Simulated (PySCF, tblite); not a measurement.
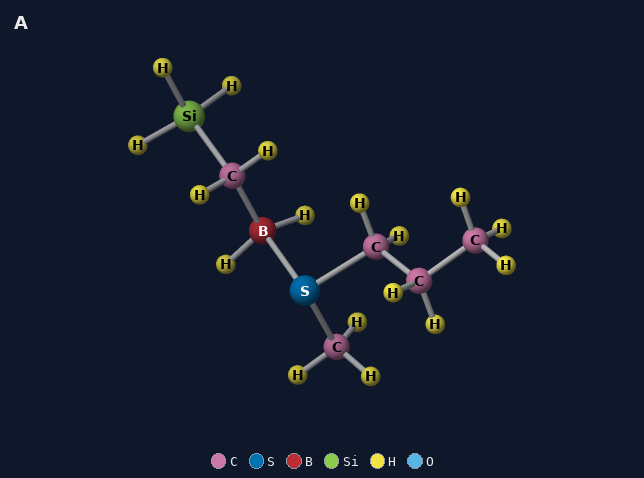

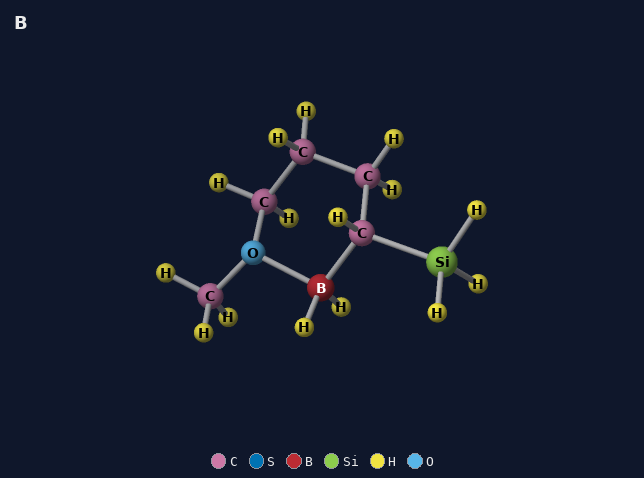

Two related species, optimised with GFN2-xTB; properties computed with PySCF 2.14.0. Both: charge 0, singlet.

> What are A and B?

A is C5H17BSSi (CCC[S@+](C)[BH2-]C[SiH3]), B is C5H15BOSi (C[O+]1[BH2-][C@@H]([SiH3])CCC1).

Compare them. With PBE0/pcSseg-1: dipole moment (D), HOMO–LUMO gap (eV), HOMO energy (Kohn–Sham orbital) (eV), shielding of Si (ppm), Hirshfeld charge of Si (e), IAO charge of Si (e). With GFN2-xTB: mean Si–C length (Å), mean Si–H length (Å).

```json
{"quantity": "dipole moment (D)", "A": "5.87", "B": "5.20"}
{"quantity": "HOMO–LUMO gap (eV)", "A": "7.95", "B": "8.47"}
{"quantity": "HOMO energy (Kohn–Sham orbital) (eV)", "A": "−7.63", "B": "−7.47"}
{"quantity": "shielding of Si (ppm)", "A": "422.0", "B": "418.8"}
{"quantity": "Hirshfeld charge of Si (e)", "A": "0.30", "B": "0.30"}
{"quantity": "IAO charge of Si (e)", "A": "0.62", "B": "0.60"}
{"quantity": "mean Si–C length (Å)", "A": "1.892", "B": "1.896"}
{"quantity": "mean Si–H length (Å)", "A": "1.468", "B": "1.468"}
```

Each is one conformer, and GFN2-xTB frequency runs at these geometries show minima.

The geometry is semi-empirical. Around B, Si such bond lengths and angles can be off by a tenth of an ångström or more and by several degrees, and values that hang on the shape move with them.

Wall-clock times with 23 to 25 atoms in the input: PBE0/pcSseg-1 NMR shielding in PySCF (2 runs), 85 s to 1.7 min each. They ran on one thread of Arm Neoverse N1. The hosts were shared, so the times are rough.
